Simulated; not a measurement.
# ScH2: candidate structures, part 3 of 4

2 trial structures of ScH2 are relaxed, then compared.

DFT PBE, scalar-relativistic, plane waves, PAW. The steps go on from the part before.

**5. A first look at the start (candidate B)**

input.yaml

```yaml
crystal:
  lattice:
    - [-2.5490458082, 2.5490458082, 2.1218286805]
    - [2.5490458082, -2.5490458082, 2.1218286805]
    - [2.5490458082, 2.5490458082, -2.1218286805]
  atoms:
    - { symbol: Sc, position: [0.25, 0.25, 0.0] }
    - { symbol: Sc, position: [0.75, 0.75, 0.0] }
    - { symbol: H, position: [0.667, 0.167, 0.834] }
    - { symbol: H, position: [0.167, 0.333, 0.5] }
    - { symbol: H, position: [0.333, 0.833, 0.166] }
    - { symbol: H, position: [0.833, 0.667, 0.5] }
basis:
  ecutwfc: 420
kpoints:
  mp_grid: { grid: [6, 6, 6] }
hamiltonian:
  xc: pbe
scf:
  occupations: { method: gaussian, width: 0.1 }
  lower_state_search: "off"
output:
  forces: true
  stress: true
  eigenvalues: true
```

Launch:

```sh
dft run input.yaml --threads 1 --pin off --max-ram 2560MiB --backend cpu --events-out ev --progress --plain --runs-dir out
```

Log, shortened:

```text
[...]
SCF converged after 6 iterations
Free energy (F): -4333.821303 eV
[...]
E sigma→0 (E₀):  -4333.818405 eV
Entropy (-TS):   -0.005795 eV (-0.966 meV/atom)
Fermi energy:    8.910547 eV
[...]
--- Forces (eV/Å), atoms counted from 1 ---
  atom   1  Sc    -0.00000000     0.00000000     0.00000000
  atom   2  Sc    -0.00000000     0.00000000     0.00000000
  atom   3  H      0.30904624     0.30904624     0.00000000
[...]
--- Stress (GPa, compression-positive) ---
      -10.390157      -0.000000       0.000000
       -0.000000     -10.390157      -0.000000
        0.000000       0.000000      61.874353
  P = ⅓ Tr σ = 13.6980 GPa (136.980 kbar)
--- Band table (eV; the first three rows and the last of 30) ---
  k-point 0: bands = ["-40.8583", "-39.3979", "-21.7944", "-19.2198", "-19.2198", "-18.3393", "-18.3393", "-16.1782", "0.4297", "4.4668", "4.6650", "4.6650", "7.8186", "10.8200", "11.4294", "11.6020", "11.6020", "12.6154", "13.3006"]
[...]
```

It took 1.7 s on 1 thread of Arm Neoverse V2, shared host; peak memory 0.32 GiB.

From the probe: pressure 13.7 GPa, largest force 0.44 eV/Å, gap on this mesh none (metal). With stress or forces this large, a rough relaxation on a coarse mesh goes ahead of the careful one.

**6. Rough relaxation on the coarse mesh (candidate B)**

Edit input.yaml of step 5 so:

```diff
@@ -25 +25,6 @@
   eigenvalues: true
+relax:
+  adjacent_minimum: "off"
+  f_tol: 0.04
+  max_steps: 70
+  cell: { stress_tol: 0.4 }
```

Launch:

```sh
dft run input.yaml --threads 1 --pin off --max-ram 2560MiB --backend cpu --events-out ev --progress --plain --runs-dir out
```

Log:

```text
Warning: RAYON_NUM_THREADS=1 ignored (pool sized by the plan → 1); use --threads N
Engine: dft, aarch64-unknown-linux-gnu
Pseudopotentials: kind: paw
Pseudopotential: Sc, paw, valence charge 11, recommended cutoff 420 eV (normal), Sc.paw
Pseudopotential: H, paw, valence charge 1, recommended cutoff 420 eV (normal), H.paw
Functional definition: PBE
  parameter kappa = 0.804
  parameter beta = 0.06672455060314922
  exchange = pbe_x(kappa = kappa, mu = beta*pi^2/3)
  correlation = pbe_c(beta = beta)
Crystal: 6 atoms, lattice volume = 55.147 Å³
Basis set: ecut = 420 eV, 1039 PW (Γ), exchange–correlation on 60×60×60 points (8 copies of the dense FFT grid, shifted against one another)
Bands: 19, of which v1, the nominal top of the filled ones, is band 13 counted from 1 (12 counted from 0)
Symmetry: 16 space group operations
Space group: I4/mcm (ITA 140), of the structure as read, at distance tolerance 3.8e-5 Å
k-points: 30 of 216
Non-local potential: Sc, projectors of the file, l = 0: 3, l = 1: 2, l = 2: 3, l = 3: 1
Non-local potential: H, projectors of the file, l = 0: 2, l = 1: 1
PAW form: soft (Blöchl's): semilocal exchange-correlation on the pseudo side does not see the compensation charge
PAW one-centre angular grid: Sc, 590 points (default); XC on 64 Gauss nodes
PAW one-centre angular grid: H, 110 points (default); XC on 64 Gauss nodes
Initial density: superposition of atomic densities (neutral atoms: chi_scale 0, normalization atom), corrected by the library's trained network
Initial wavefunctions: pseudopotential atomic-orbital guess
Functional: x = pbe(κ = 0.804, μ = 0.2195149727645171), c = pbe(β = 0.06672455060314922)
SCF iter   1: F=—  HF=-4333.927256 eV  |F-HF|=—  |Δ(HF+E_count)|=         —  Δρ=1.94e-2  dr2=3.26e-1  ethr=1.77e-3  ⟨swp⟩=4.3  Hψ=2279  notcnv=0
preconditioner: auto → Kerker (q_TF=auto, 2.407 Å⁻¹)  [metal: Δε(μ)=0.041 eV  Ē_g=6.080 eV  σ=0.100 eV  W_gap=0.22  n_scr=12 (ndim 8)  ℏωp=15.8 eV  f_vac=0.000  D(μ)=1.40/eV (n_scr^D=12)]
SCF iter   2: F=—  HF=-4333.849989 eV  |F-HF|=—  |Δ(HF+E_count)|=   7.73e-2  Δρ=1.06e-2  dr2=9.06e-2  ethr=1.25e-3  ⟨swp⟩=2.0  Hψ=943  notcnv=0  defer=36
preconditioner: auto → none  [insulator: Δε(μ)=0.107 eV  Ē_g=6.190 eV  σ=0.100 eV  W_gap=0.54  n_scr=12 (ndim 8)  ℏωp=15.8 eV  f_vac=0.000  D(μ)=1.35/eV (n_scr^D=12)  ε∞_Penn≈7.5]
SCF iter   3: F=—  HF=-4333.820994 eV  |F-HF|=—  |Δ(HF+E_count)|=   2.90e-2  Δρ=1.70e-3  dr2=6.25e-4  ethr=3.49e-4  ⟨swp⟩=2.0  Hψ=826  notcnv=0  defer=36
SCF iter   4: F=—  HF=-4333.821293 eV  |F-HF|=—  |Δ(HF+E_count)|=   2.99e-4  Δρ=3.66e-4  dr2=3.52e-5  ethr=2.40e-6  ⟨swp⟩=2.6  Hψ=1071  notcnv=0  defer=36
SCF iter   5: F=—  HF=-4333.821302 eV  |F-HF|=—  |Δ(HF+E_count)|=   9.76e-6  Δρ=3.10e-5  dr2=2.48e-7  ethr=1.35e-7  ⟨swp⟩=2.1  Hψ=889  notcnv=0  defer=36
SCF iter   6: F=-4333.821303 eV  HF=-4333.821303 eV  |F-HF|=5.00e-11  |Δ(HF+E_count)|=   1.26e-7  Δρ=3.20e-6  dr2=3.16e-9  ethr=3.85e-10  ⟨swp⟩=7.7  Hψ=2376  notcnv=0
SCF 1 converged in 6 iterations: F = -4333.821303 eV  dr2 = 3.16e-9
relax step   1: F+E_penalty+E_count = -4333.82130259 eV  Δ(F+E_penalty+E_count) = +0.000e0 eV  max|allowed force component| = 3.090e-1 eV/Å  Δτ_max = 0.0000 Å  P = +13.698 GPa  Ω = 55.147 Å³  (6 SCF iters, dr2 threshold 1.00e-7 eV, accepted)
Crystal: 6 atoms, lattice volume = 56.283 Å³
Basis set: ecut = 420 eV, 1091 PW (Γ), exchange–correlation on 60×60×60 points (8 copies of the dense FFT grid, shifted against one another)
Initial density: handed on by an earlier stage of this run
Initial wavefunctions: those handed on with the density
iter 1 solved again at ethr=3.25e-4 eV; its pass at ethr=3.10e-3 eV (dr2=8.46e-2 eV) is discarded
SCF iter   1: F=—  HF=-4334.834992 eV  |F-HF|=—  |Δ(HF+E_count)|=         —  Δρ=1.03e-2  dr2=8.57e-2  ethr=3.25e-4  ⟨swp⟩=1.0  Hψ=3469  notcnv=0
preconditioner: auto → none  [insulator: Δε(μ)=0.172 eV  Ē_g=6.298 eV  σ=0.100 eV  W_gap=0.74  n_scr=12 (ndim 8)  ℏωp=15.7 eV  f_vac=0.000  D(μ)=0.46/eV (n_scr^D=0)  ε∞_Penn≈7.2]
SCF iter   2: F=—  HF=-4334.807884 eV  |F-HF|=—  |Δ(HF+E_count)|=   2.71e-2  Δρ=3.42e-3  dr2=6.92e-3  ethr=3.25e-4  ⟨swp⟩=2.5  Hψ=957  notcnv=0
SCF iter   3: F=—  HF=-4334.806532 eV  |F-HF|=—  |Δ(HF+E_count)|=   1.35e-3  Δρ=7.95e-4  dr2=1.79e-4  ethr=2.66e-5  ⟨swp⟩=2.2  Hψ=972  notcnv=0
SCF iter   4: F=—  HF=-4334.806598 eV  |F-HF|=—  |Δ(HF+E_count)|=   6.65e-5  Δρ=8.77e-5  dr2=2.08e-6  ethr=6.89e-7  ⟨swp⟩=1.4  Hψ=659  notcnv=0
iter 5 did not close the SCF: its close was put off for the readings that it lacked (scf_convergence_deferred on its scf_iter line)
SCF iter   5: F=-4334.806599 eV  HF=-4334.806599 eV  |F-HF|=9.37e-9  |Δ(HF+E_count)|=   1.16e-6  Δρ=7.86e-6  dr2=1.52e-8  ethr=8.01e-9  ⟨swp⟩=2.6  Hψ=877  notcnv=0
SCF iter   6: F=-4334.806599 eV  HF=-4334.806599 eV  |F-HF|=1.50e-10  |Δ(HF+E_count)|=   1.10e-8  Δρ=9.88e-7  dr2=2.08e-10  ethr=5.85e-11  ⟨swp⟩=2.3  Hψ=1913  notcnv=0
SCF 2 converged in 6 iterations: F = -4334.806599 eV  dr2 = 2.08e-10
relax step   2: F+E_penalty+E_count = -4334.80659928 eV  Δ(F+E_penalty+E_count) = -9.853e-1 eV  max|allowed force component| = 2.966e-1 eV/Å  Δτ_max = 0.0250 Å  P = +8.634 GPa  Ω = 56.283 Å³  energy of the carried Pulay correction = -1.107e-3 eV  (6 SCF iters, dr2 threshold 6.00e-7 eV, accepted)
Crystal: 6 atoms, lattice volume = 57.111 Å³
Basis set: ecut = 420 eV, 1123 PW (Γ), exchange–correlation on 60×60×60 points (8 copies of the dense FFT grid, shifted against one another)
iter 1 solved again at ethr=2.02e-4 eV; its pass at ethr=3.10e-3 eV (dr2=5.26e-2 eV) is discarded
SCF iter   1: F=—  HF=-4335.518375 eV  |F-HF|=—  |Δ(HF+E_count)|=         —  Δρ=8.65e-3  dr2=5.35e-2  ethr=2.02e-4  ⟨swp⟩=1.0  Hψ=3507  notcnv=0
preconditioner: auto → none  [insulator: Δε(μ)=0.128 eV  Ē_g=6.184 eV  σ=0.100 eV  W_gap=0.63  n_scr=12 (ndim 8)  ℏωp=15.5 eV  f_vac=0.000  D(μ)=1.00/eV (n_scr^D=0)  ε∞_Penn≈7.3]
SCF iter   2: F=—  HF=-4335.502300 eV  |F-HF|=—  |Δ(HF+E_count)|=   1.61e-2  Δρ=3.14e-3  dr2=4.85e-3  ethr=2.02e-4  ⟨swp⟩=2.2  Hψ=885  notcnv=0
SCF iter   3: F=—  HF=-4335.501545 eV  |F-HF|=—  |Δ(HF+E_count)|=   7.55e-4  Δρ=7.05e-4  dr2=1.50e-4  ethr=1.87e-5  ⟨swp⟩=2.3  Hψ=968  notcnv=0
SCF iter   4: F=—  HF=-4335.501588 eV  |F-HF|=—  |Δ(HF+E_count)|=   4.33e-5  Δρ=9.75e-5  dr2=2.67e-6  ethr=5.78e-7  ⟨swp⟩=1.3  Hψ=632  notcnv=0
iter 5 did not close the SCF: its close was put off for the readings that it lacked (scf_convergence_deferred on its scf_iter line)
SCF iter   5: F=-4335.501589 eV  HF=-4335.501589 eV  |F-HF|=1.12e-8  |Δ(HF+E_count)|=   1.25e-6  Δρ=8.51e-6  dr2=2.16e-8  ethr=1.03e-8  ⟨swp⟩=2.5  Hψ=861  notcnv=0
SCF iter   6: F=-4335.501589 eV  HF=-4335.501589 eV  |F-HF|=1.36e-10  |Δ(HF+E_count)|=   1.35e-8  Δρ=9.32e-7  dr2=2.26e-10  ethr=8.32e-11  ⟨swp⟩=2.6  Hψ=1857  notcnv=0
SCF 3 converged in 6 iterations: F = -4335.501589 eV  dr2 = 2.26e-10
relax step   3: F+E_penalty+E_count = -4335.50158928 eV  Δ(F+E_penalty+E_count) = -6.950e-1 eV  max|allowed force component| = 2.675e-1 eV/Å  Δτ_max = 0.0377 Å  P = +5.552 GPa  Ω = 57.111 Å³  energy of the carried Pulay correction = -1.899e-3 eV  (6 SCF iters, dr2 threshold 6.00e-7 eV, accepted)
[... from here on, the SCF cycles and remarks between the steps are left out ...]
relax step   4: F+E_penalty+E_count = -4336.00160244 eV  Δ(F+E_penalty+E_count) = -5.000e-1 eV  max|allowed force component| = 2.195e-1 eV/Å  Δτ_max = 0.0713 Å  P = +3.490 GPa  Ω = 58.607 Å³  energy of the carried Pulay correction = -3.303e-3 eV  (6 SCF iters, dr2 threshold 6.00e-7 eV, accepted)
relax step   5: F+E_penalty+E_count = -4336.37556485 eV  Δ(F+E_penalty+E_count) = -3.740e-1 eV  max|allowed force component| = 1.943e-1 eV/Å  Δτ_max = 0.0425 Å  P = +2.334 GPa  Ω = 58.840 Å³  energy of the carried Pulay correction = -3.518e-3 eV  (6 SCF iters, dr2 threshold 6.00e-7 eV, accepted)
relax step   6: F+E_penalty+E_count = -4336.62848835 eV  Δ(F+E_penalty+E_count) = -2.529e-1 eV  max|allowed force component| = 1.415e-1 eV/Å  Δτ_max = 0.0607 Å  P = +1.020 GPa  Ω = 58.815 Å³  energy of the carried Pulay correction = -3.495e-3 eV  (6 SCF iters, dr2 threshold 6.00e-7 eV, accepted)
relax step   7: F+E_penalty+E_count = -4336.75680455 eV  Δ(F+E_penalty+E_count) = -1.283e-1 eV  max|allowed force component| = 3.604e-2 eV/Å  Δτ_max = 0.1968 Å  P = -0.031 GPa  Ω = 59.398 Å³  energy of the carried Pulay correction = -4.031e-3 eV  (6 SCF iters, dr2 threshold 6.00e-7 eV, accepted)
relax step   8: F+E_penalty+E_count = -4336.76982524 eV  Δ(F+E_penalty+E_count) = -1.302e-2 eV  max|allowed force component| = 9.258e-3 eV/Å  Δτ_max = 0.1171 Å  P = +0.301 GPa  Ω = 59.272 Å³  energy of the carried Pulay correction = -3.915e-3 eV  (6 SCF iters, dr2 threshold 6.00e-7 eV, accepted)
relax step   9: F+E_penalty+E_count = -4336.76950823 eV  Δ(F+E_penalty+E_count) = +3.170e-4 eV  max|allowed force component| = 1.017e-3 eV/Å  Δτ_max = 0.0518 Å  P = -0.723 GPa  Ω = 60.001 Å³  energy of the carried Pulay correction = -4.578e-3 eV  (6 SCF iters, dr2 threshold 6.00e-7 eV, accepted)
relax step  10: F+E_penalty+E_count = -4336.77131111 eV  Δ(F+E_penalty+E_count) = -1.803e-3 eV  max|allowed force component| = 5.447e-4 eV/Å  Δτ_max = 0.0071 Å  P = -0.001 GPa  Ω = 59.422 Å³  energy of the carried Pulay correction = -4.052e-3 eV  (6 SCF iters, dr2 threshold 6.00e-7 eV, accepted)
relax step  11: F+E_penalty+E_count = -4336.84130570 eV  Δ(F+E_penalty+E_count) = -6.999e-2 eV  max|allowed force component| = 5.599e-4 eV/Å  Δτ_max = 0.0000 Å  P = +1.193 GPa  Ω = 59.422 Å³  stress off target by 3.48e0 GPa  SCF on the basis re-selected at this cell (its energy is not comparable with the rows above)  (6 SCF iters)
relax step  12: F+E_penalty+E_count = -4336.85462072 eV  Δ(F+E_penalty+E_count) = -1.332e-2 eV  max|allowed force component| = 2.078e-3 eV/Å  Δτ_max = 0.0078 Å  P = +0.336 GPa  Ω = 59.734 Å³  energy of the carried Pulay correction = -2.701e-4 eV  (6 SCF iters, dr2 threshold 6.00e-7 eV, accepted)
relax step  13: F+E_penalty+E_count = -4336.85566272 eV  Δ(F+E_penalty+E_count) = -1.042e-3 eV  max|allowed force component| = 4.011e-4 eV/Å  Δτ_max = 0.0084 Å  P = -0.055 GPa  Ω = 59.823 Å³  energy of the carried Pulay correction = -3.457e-4 eV  (6 SCF iters, dr2 threshold 6.00e-7 eV, accepted)
iter 1 solved again at ethr=3.25e-9 eV; its pass at ethr=3.10e-3 eV (dr2=8.44e-7 eV) is discarded
SCF iter   1: F=—  HF=-4336.856066 eV  |F-HF|=—  |Δ(HF+E_count)|=         —  Δρ=1.75e-4  dr2=6.42e-7  ethr=3.25e-9  ⟨swp⟩=3.2  Hψ=4049  notcnv=0
preconditioner: auto → Kerker (q_TF=auto, 2.375 Å⁻¹)  [metal: Δε(μ)=0.022 eV  Ē_g=5.772 eV  σ=0.100 eV  W_gap=0.12  n_scr=14 (ndim 8)  ℏωp=15.2 eV  f_vac=0.000  D(μ)=2.17/eV (n_scr^D=14)]
SCF iter   2: F=—  HF=-4336.856156 eV  |F-HF|=—  |Δ(HF+E_count)|=   9.04e-5  Δρ=8.93e-5  dr2=1.74e-7  ethr=2.47e-9  ⟨swp⟩=2.0  Hψ=681  notcnv=0
iter 3 did not close the SCF: its close was put off for the readings that it lacked (scf_convergence_deferred on its scf_iter line)
SCF iter   3: F=-4336.856186 eV  HF=-4336.856186 eV  |F-HF|=2.76e-9  |Δ(HF+E_count)|=   2.99e-5  Δρ=1.64e-6  dr2=6.17e-10  ethr=6.68e-10  ⟨swp⟩=2.0  Hψ=726  notcnv=0
iter 4 did not close the SCF: its close was put off for the readings that it lacked (scf_convergence_deferred on its scf_iter line)
SCF iter   4: F=-4336.856186 eV  HF=-4336.856186 eV  |F-HF|=1.45e-10  |Δ(HF+E_count)|=   2.71e-9  Δρ=3.92e-7  dr2=1.23e-10  ethr=2.37e-12  ⟨swp⟩=2.2  Hψ=774  notcnv=0
iter 5 did not close the SCF: its close was put off for the readings that it lacked (scf_convergence_deferred on its scf_iter line)
SCF iter   5: F=-4336.856186 eV  HF=-4336.856186 eV  |F-HF|=7.28e-12  |Δ(HF+E_count)|=  1.53e-10  Δρ=1.30e-7  dr2=1.16e-11  ethr=1.00e-12  ⟨swp⟩=1.3  Hψ=591  notcnv=0
SCF iter   6: F=-4336.856186 eV  HF=-4336.856186 eV  |F-HF|=9.09e-13  |Δ(HF+E_count)|=  8.19e-12  Δρ=3.30e-8  dr2=6.00e-13  ethr=1.00e-12  ⟨swp⟩=1.1  Hψ=1272  notcnv=0
SCF 14 converged in 6 iterations: F = -4336.856186 eV  dr2 = 6.00e-13
relax step  14: F+E_penalty+E_count = -4336.85618592 eV  Δ(F+E_penalty+E_count) = -5.232e-4 eV  max|allowed force component| = 4.026e-4 eV/Å  Δτ_max = 0.0000 Å  P = -0.057 GPa  Ω = 59.823 Å³  stress off target by 3.78e-1 GPa  SCF on the basis re-selected at this cell (its energy is not comparable with the rows above)  (6 SCF iters)
basis re-selected at this cell: Δ(F+E_penalty+E_count) = -5.232e-4 eV, ΔP = -0.002 GPa vs the last step (what re-selecting the basis moved, of the pressure what is left beyond the Pulay correction that the steps carried, after the strain that the cell walked since its last selection, with what the two solves' SCF thresholds leave and, on support functions, any second-order correction that the steps lacked; it is no measure of the basis error at this ecutwfc). This SCF's stress stands 3.78e-1 GPa from its target on what of the cell is left free (relax.cell.stress_tol is 4.00e-1 GPa) and its largest allowed force component is 4.03e-4 eV/Å (relax.f_tol is 4.00e-2 eV/Å): within both
SCF converged after 6 iterations
Free energy (F): -4336.856186 eV
Harris-Foulkes:  -4336.856186 eV  (|F-HF|=9.09e-13)
Internal energy: -4336.845323 eV  (E = F + TS)
E sigma→0 (E₀):  -4336.850754 eV
Entropy (-TS):   -0.010863 eV (-1.811 meV/atom)
Fermi energy:    8.448835 eV
--- Per-component energies (eV) ---
  E_band       = -359.847861
  E_kinetic    = 580.917912
  E_local      = -1849.658387  (includes V_loc(G=0)·N_el)
  E_nonlocal   = 171.663533
  E_hartree    = 640.294796
  E_xc         = -246.941619
  E_vxc        = -307.981675  (∫ρ·V_xc dr)
  E_paw        = -1913.413910  (= ΣΔE_a)
  E_vpaw       = -235.374103  (= ΣTr[D̂ρ^β])
  E_aug_tail   = -0.004762  (compensation charges beyond the density's cutoff)
  E_ewald      = -1719.702887
  E_smearing   = -0.010863  (= −TS)
  E_closure    = -0.000000  (closes the sum)
  Σ components = -4336.856186   (vs F -4336.856186, Δ=0.00e0)
--- Forces (eV/Å), atoms counted from 1 ---
  atom   1  Sc     0.00000000     0.00000000     0.00000000
  atom   2  Sc    -0.00000000     0.00000000     0.00000000
  atom   3  H      0.00040263     0.00040263     0.00000000
  atom   4  H     -0.00040263     0.00040263     0.00000000
  atom   5  H     -0.00040263    -0.00040263     0.00000000
  atom   6  H      0.00040263    -0.00040263     0.00000000
  max |Σ_I F_I| component: 1.08e-19 eV/Å
--- Stress (GPa, compression-positive) ---
        0.103721      -0.000000      -0.000000
       -0.000000       0.103721       0.000000
        0.000000      -0.000000      -0.378444
  P = ⅓ Tr σ = -0.0570 GPa (-0.570 kbar)
--- Band table (eV; the first three rows and the last of 30) ---
  k-point 0: bands = ["-41.3199", "-41.1604", "-20.2116", "-19.9884", "-19.9884", "-19.9027", "-19.9027", "-19.4226", "-0.2494", "3.5079", "3.5079", "4.7257", "7.8009", "8.7543", "11.2811", "12.0694", "12.0694", "12.1363", "13.1383"]
  k-point 1: bands = ["-41.3144", "-41.1652", "-20.2235", "-19.9941", "-19.9668", "-19.9395", "-19.8980", "-19.4185", "0.1423", "3.3283", "3.8478", "4.6599", "7.8727", "9.0471", "10.8124", "10.8799", "11.8100", "12.0871", "12.5465"]
  k-point 2: bands = ["-41.3033", "-41.1747", "-20.2471", "-20.0927", "-20.0056", "-19.8884", "-19.8404", "-19.4102", "1.1914", "3.0054", "4.1354", "4.7028", "7.9844", "9.1597", "9.8550", "10.2504", "10.5513", "11.3505", "12.1227"]
  k-point 29: bands = ["-41.2761", "-41.1991", "-20.3094", "-20.1258", "-20.1258", "-19.8068", "-19.8068", "-19.3899", "2.8178", "4.5015", "4.5015", "6.6411", "6.9952", "7.4262", "8.5747", "8.6256", "9.2319", "9.2319", "11.2994"]
--- Relaxed structure (12 steps of the walk, 12 accepted, 2 SCFs on fresh bases) ---
  F+E_penalty+E_count = -4336.85618592 eV   max|allowed force component| = 4.026e-4 eV/Å   (the final SCF, on the basis selected at the relaxed cell)
  cell:  # Å, volume = 59.8235 Å³
    - [-2.3126779546744016, 2.3126779546744016, 2.796283568561504]
    - [2.3126779546744016, -2.3126779546744016, 2.796283568561504]
    - [2.3126779546744016, 2.3126779546744016, -2.796283568561504]
  atoms:
    - { symbol: Sc, position: [0.24999999999999997, 0.24999999999999997, -8.506729608371501e-20] }
    - { symbol: Sc, position: [0.7499999999999999, 0.7499999999999999, -8.506729608371501e-20] }
    - { symbol: H, position: [0.749729127878601, 0.24972912787860102, 0.999458255757202] }
    - { symbol: H, position: [0.24972912787860102, 0.250270872121399, 0.5] }
    - { symbol: H, position: [0.2502708721213989, 0.7502708721213989, 0.0005417442427979591] }
    - { symbol: H, position: [0.7502708721213989, 0.7497291278786009, 0.5] }
```

It took 27 s on 1 thread of Arm Neoverse V2, shared host; peak memory 0.34 GiB.

Relaxation path:

```
step  energy from step 1 (eV/cell)  largest force component (eV/Å)  pressure (GPa)  volume (Å³)
   1                        0.0000                          0.3090           13.70        55.15
   2                       -0.9853                          0.2966            8.63        56.28
   3                       -1.6803                          0.2675            5.55        57.11
   4                       -2.1803                          0.2195            3.49        58.61
   5                       -2.5543                          0.1943            2.33        58.84
   6                       -2.8072                          0.1415            1.02        58.81
   7                       -2.9355                          0.0360           -0.03        59.40
   8                       -2.9485                          0.0093            0.30        59.27
   9                       -2.9482                          0.0010           -0.72        60.00
  10                       -2.9500                          0.0005            0.00        59.42
  11                       -3.0200                          0.0006            1.19        59.42
  12                       -3.0333                          0.0021            0.34        59.73
  13                       -3.0344                          0.0004           -0.05        59.82
  14                       -3.0349                          0.0004           -0.06        59.82
```

Step 1 is the start. Steps 11, 14 each repeat the geometry before them on a plane-wave basis chosen anew, so the energy can jump there without any move.

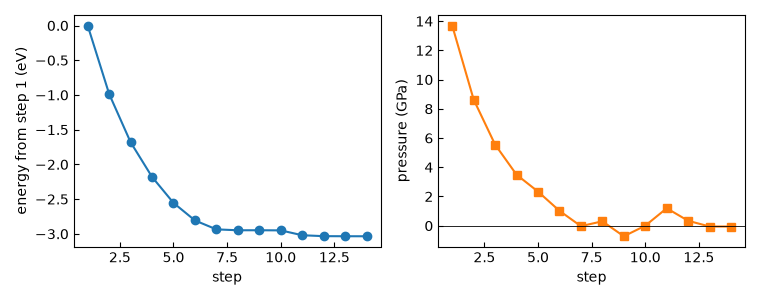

Energy and pressure along the relaxation.

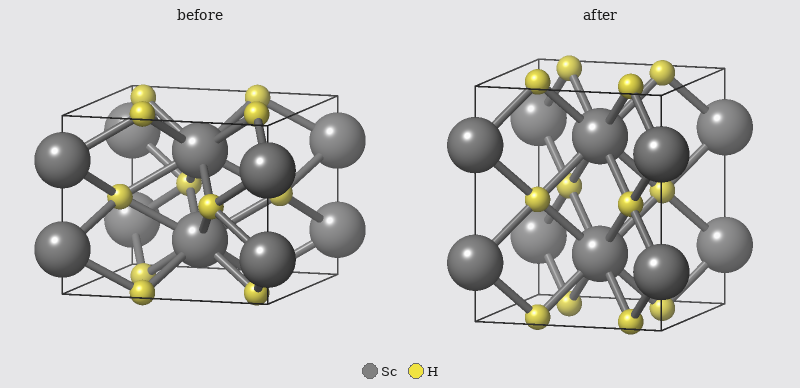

Before and after, at one scale.

Lengths and angles in the start's conventional setting:

|  | before | after | change |
| --- | --- | --- | --- |
| a (Å) | 5.098 | 4.625 | -9.3 % |
| b (Å) | 5.098 | 4.625 | -9.3 % |
| c (Å) | 4.244 | 5.593 | +31.8 % |
| volume (Å³/atom) | 9.19 | 9.97 | +8.5 % |
| shortest distance (Å) | 2.122 | 2.152 | +1.4 % |
| space group (0.01 Å) | I4/mcm | P4/mmm | changed |

The run keeps the 16 symmetry operations of the start, so it could not have lowered the symmetry.

[end of part 3 of 4]
